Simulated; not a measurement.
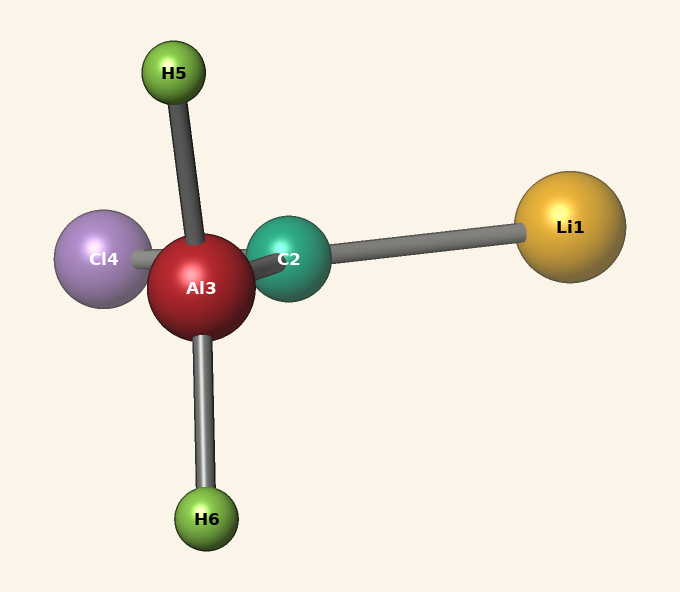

C2 lies behind Al3. The molecule seen a little off the Al3–C2 bond, Al3 in front. Distant atoms are faded towards the background colour. The species has charge +1 and is a spin singlet. Computed geometry: PBE-D4/def2-SVP optimisation. No frequency run is at hand to confirm it as a minimum.

> What is the torsion angle H5–Al3–C2–Cl4? The sign is positive where the front bond must turn clockwise to cover the back bond.

−95°, about perpendicular.

Cost: the calculation behind this (6 atoms in its input) took 4.4 s on 2 threads of Intel Xeon 6975P-C. The host was shared, and the program was a development build.
